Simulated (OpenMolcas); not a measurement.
## Single-point calculation, with input and output: C4H5F3OS (part 1 of 2)

- system: C4H5F3OS, SMILES CCSC(=O)C(F)(F)F
- method: M06-2X/ANO-XS-VDZP, RKS (OpenMolcas 26.06)

The geometry comes from this level: GFN2-xTB.

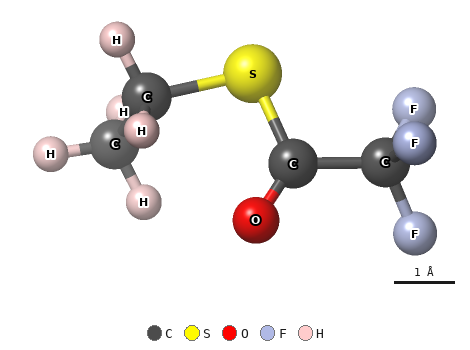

*The structure as given in the input (ball-and-stick view, seen at a tilt).*

Bond lengths as drawn: C–C 1.52 to 1.54 Å, C–F 1.33 to 1.34 Å, C–H 1.09 Å, C–O 1.20 Å and C–S 1.74 to 1.83 Å.

Summary

- outcome: converged
- total energy: −927.921231 hartree
- basis functions: 155
- HOMO: −8.98 eV
- LUMO: −0.34 eV
- dipole moment: 3.07 debye
- hardware: 1 thread of Arm Neoverse V1, 24 GiB of memory available, shared host
- wall time: 97 s
- peak memory: 0.17 GiB

Remarks

These settings are looser than, or depart from, a standard set-up, so the numbers are not reference values for this system. The record of the run, not the program, notes: basis set made for a relativistic Hamiltonian, run without one.

Input
```
* C4H5F3OS Kohn-Sham DFT
>>> EXPORT MOLCAS_PRINT=2

&GATEWAY
  COORD=input.xyz
  BASIS=ANO-XS-VDZP
  GROUP=NoSym

&SEWARD
  HIGH

&SCF
  KSDFT=M062X
  PRORBITALS=0
```

File input.xyz
```
14

C      1.370980     0.052730    -1.754740
C      0.440510     1.087640    -1.155670
S      0.333580     0.925780     0.664010
C     -0.822280    -0.364880     0.758210
O     -1.342110    -0.904410    -0.179110
C     -1.162100    -0.733510     2.218020
F     -0.184730    -0.404550     3.069350
F     -1.386550    -2.040550     2.353590
F     -2.266830    -0.091260     2.620700
H      2.362690     0.123700    -1.315160
H      1.451680     0.219080    -2.826350
H      0.981790    -0.949010    -1.591390
H      0.798340     2.101260    -1.327050
H     -0.574970     0.977990    -1.534410
```

Launched with:
```bash
export MOLCAS_MEM=1860
pymolcas job.inp > job.log
```

What the program printed
```
--- Start Module: gateway ---

                                              &GATEWAY

                       available to each process: 1.9 GB of memory, 1 thread

++    Symmetry information:
      ---------------------

                    Character Table for C1

                             E
                    a        1  x, y, xy, Rz, z, xz, Ry, yz, Rx, I
--

++    Basis set information:
      ----------------------

      Basis set label: C.ANO-XS...3S2P1D.

      Electronic valence basis set:
      ------------------
      Associated Effective Charge   6.000000 au
      Associated Actual Charge      6.000000 au
      Nuclear Model: Finite nucleus - Gaussian distribution
        Gaussian exponent, Xi/bohr**(-2):  6.80775E+08

      Shell  nPrim  nBasis  Cartesian Spherical Contaminant
         s       8       3        X
         p       4       2        X
         d       1       1                 X

      Basis set label: S.ANO-XS...4S3P1D.

      Electronic valence basis set:
      ------------------
      Associated Effective Charge  16.000000 au
      Associated Actual Charge     16.000000 au
      Nuclear Model: Finite nucleus - Gaussian distribution
        Gaussian exponent, Xi/bohr**(-2):  4.04080E+08

      Shell  nPrim  nBasis  Cartesian Spherical Contaminant
         s      11       4        X
         p       7       3        X
         d       1       1                 X

      Basis set label: C.ANO-XS...3S2P1D.

      Electronic valence basis set:
      ------------------
      Associated Effective Charge   6.000000 au
      Associated Actual Charge      6.000000 au
      Nuclear Model: Finite nucleus - Gaussian distribution
        Gaussian exponent, Xi/bohr**(-2):  6.80775E+08

      Shell  nPrim  nBasis  Cartesian Spherical Contaminant
         s       8       3        X
         p       4       2        X
         d       1       1                 X

      Basis set label: O.ANO-XS...3S2P1D.

      Electronic valence basis set:
      ------------------
      Associated Effective Charge   8.000000 au
      Associated Actual Charge      8.000000 au
      Nuclear Model: Finite nucleus - Gaussian distribution
        Gaussian exponent, Xi/bohr**(-2):  5.86314E+08

      Shell  nPrim  nBasis  Cartesian Spherical Contaminant
         s       8       3        X
         p       4       2        X
         d       1       1                 X

      Basis set label: C.ANO-XS...3S2P1D.

      Electronic valence basis set:
      ------------------
      Associated Effective Charge   6.000000 au
      Associated Actual Charge      6.000000 au
      Nuclear Model: Finite nucleus - Gaussian distribution
        Gaussian exponent, Xi/bohr**(-2):  6.80775E+08

      Shell  nPrim  nBasis  Cartesian Spherical Contaminant
         s       8       3        X
         p       4       2        X
         d       1       1                 X

      Basis set label: F.ANO-XS...3S2P1D.

      Electronic valence basis set:
      ------------------
      Associated Effective Charge   9.000000 au
      Associated Actual Charge      9.000000 au
      Nuclear Model: Finite nucleus - Gaussian distribution
        Gaussian exponent, Xi/bohr**(-2):  5.35469E+08

      Shell  nPrim  nBasis  Cartesian Spherical Contaminant
         s       8       3        X
         p       4       2        X
         d       1       1                 X

      Basis set label: H.ANO-XS...2S1P.

      Electronic valence basis set:
      ------------------
      Associated Effective Charge   1.000000 au
      Associated Actual Charge      1.000000 au
      Nuclear Model: Finite nucleus - Gaussian distribution
        Gaussian exponent, Xi/bohr**(-2):  2.12482E+09

      Shell  nPrim  nBasis  Cartesian Spherical Contaminant
         s       4       2        X
         p       1       1        X
--

++    Molecular structure info:
      -------------------------

                    ************************************************
                    **** Cartesian Coordinates / bohr, angstrom ****
                    ************************************************

     Center  Label                x              y              z                     x              y              z
        1      C1               2.590777       0.099645      -3.315978              1.370980       0.052730      -1.754740
        2      C2               0.832443       2.055342      -2.183900              0.440510       1.087640      -1.155670
        3      S3               0.630375       1.749471       1.254797              0.333580       0.925780       0.664010
        4      C4              -1.553884      -0.689523       1.432809             -0.822280      -0.364880       0.758210
        5      O5              -2.536220      -1.709087      -0.338469             -1.342110      -0.904410      -0.179110
        6      C6              -2.196051      -1.386133       4.191450             -1.162100      -0.733510       2.218020
        7      F7              -0.349089      -0.764489       5.800231             -0.184730      -0.404550       3.069350
        8      F8              -2.620200      -3.856081       4.447641             -1.386550      -2.040550       2.353590
        9      F9              -4.283688      -0.172456       4.952405             -2.266830      -0.091260       2.620700
       10      H10              4.464837       0.233759      -2.485292              2.362690       0.123700      -1.315160
       11      H11              2.743278       0.414001      -5.341027              1.451680       0.219080      -2.826350
       12      H12              1.855314      -1.793369      -3.007291              0.981790      -0.949010      -1.591390
       13      H13              1.508644       3.970806      -2.507761              0.798340       2.101260      -1.327050
       14      H14             -1.086536       1.848133      -2.899615             -0.574970       0.977990      -1.534410

                    ***************************************
                    *    InterNuclear Distances / bohr    *
                    ***************************************

               1 C1            2 C2            3 S3            4 C4            5 O5            6 C6
    1 C1       0.000000
    2 C2       2.863230        0.000000
    3 S3       5.239951        3.458182        0.000000
    4 C4       6.352321        5.129271        3.278928        0.000000
    5 O5       6.198643        5.378144        4.952519        2.267581        0.000000
    6 C6       9.026779        7.852427        5.142434        2.916804        4.554139        0.000000
    7 F7       9.617422        8.549492        5.285859        4.531172        6.584789        2.527031
    8 F8      10.152626        9.531159        7.223759        4.500369        5.246282        2.519162
    9 F9      10.756322        9.058959        6.443145        4.484054        5.779985        2.531855
   10 H10      2.054295        4.074713        5.566754        7.240785        7.576167        9.569241
   11 H11      2.054970        4.038904        7.053562        8.097421        7.576688       10.886027
   12 H12      2.054190        4.066548        5.676054        5.705752        5.139581        8.270507
   13 H13      4.100014        2.056973        4.456740        6.828312        7.302598        9.343500
   14 H14      4.093067        2.058559        4.496293        5.042620        4.616803        7.872401

               7 F7            8 F8            9 F9           10 H10          11 H11          12 H12
    7 F7       0.000000
    8 F8       4.067602        0.000000
    9 F9       4.068216        4.073213        0.000000
   10 H10      9.634328       10.723343       11.490041        0.000000
   11 H11     11.622358       11.950670       12.477056        3.339383        0.000000
   12 H12      9.137310        8.936499       10.181919        3.345346        3.332760        0.000000
   13 H13      9.741505       11.255448       10.313671        4.764987        4.711961        5.796156
   14 H14      9.113558        9.427213        8.715433        5.796172        4.762846        4.682586

              13 H13          14 H14
   13 H13      0.000000
   14 H14      3.375536        0.000000

                    *******************************************
                    *    InterNuclear Distances / angstrom    *
                    *******************************************

               1 C1            2 C2            3 S3            4 C4            5 O5            6 C6
    1 C1       0.000000
    2 C2       1.515156        0.000000
    3 S3       2.772863        1.829991        0.000000
    4 C4       3.361503        2.714294        1.735134        0.000000
    5 O5       3.280181        2.845991        2.620760        1.199952        0.000000
    6 C6       4.776766        4.155326        2.721259        1.543506        2.409947        0.000000
    7 F7       5.089320        4.524196        2.797156        2.397793        3.484520        1.337247
    8 F8       5.372538        5.043672        3.822648        2.381493        2.776213        1.333083
    9 F9       5.692001        4.793794        3.409566        2.372859        3.058636        1.339800
   10 H10      1.087086        2.156245        2.945799        3.831659        4.009135        5.063824
   11 H11      1.087443        2.137296        3.732584        4.284971        4.009410        5.760637
   12 H12      1.087030        2.151925        3.003638        3.019354        2.719749        4.376564
   13 H13      2.169634        1.088503        2.358405        3.613387        3.864369        4.944367
   14 H14      2.165958        1.089342        2.379336        2.668439        2.443107        4.165895

               7 F7            8 F8            9 F9           10 H10          11 H11          12 H12
    7 F7       0.000000
    8 F8       2.152482        0.000000
    9 F9       2.152807        2.155452        0.000000
   10 H10      5.098267        5.674549        6.080268        0.000000
   11 H11      6.150287        6.324022        6.602574        1.767125        0.000000
   12 H12      4.835256        4.728992        5.388039        1.770281        1.763620        0.000000
   13 H13      5.154982        5.956127        5.457760        2.521523        2.493462        3.067194
   14 H14      4.822687        4.988666        4.612009        3.067202        2.520390        2.477918

              13 H13          14 H14
   13 H13      0.000000
   14 H14      1.786257        0.000000

                    **************************************
                    *    Valence Bond Angles / degree    *
                    **************************************
                          Atom centers                 Phi
                      2 C2       1 C1      10 H10      110.84
                      2 C2       1 C1      11 H11      109.31
                      2 C2       1 C1      12 H12      110.50
                     10 H10      1 C1      11 H11      108.71
                     10 H10      1 C1      12 H12      109.03
                     11 H11      1 C1      12 H12      108.40
                      1 C1       2 C2      13 H13      111.83
                      1 C1       2 C2      14 H14      111.48
                     13 H13      2 C2      14 H14      110.21
                      5 O5       4 C4       6 C6       122.41
                      4 C4       6 C6       7 F7       112.49
                      4 C4       6 C6       8 F8       111.56
                      4 C4       6 C6       9 F9       110.57
                      7 F7       6 C6       8 F8       107.43
                      7 F7       6 C6       9 F9       107.06
                      8 F8       6 C6       9 F9       107.49
```
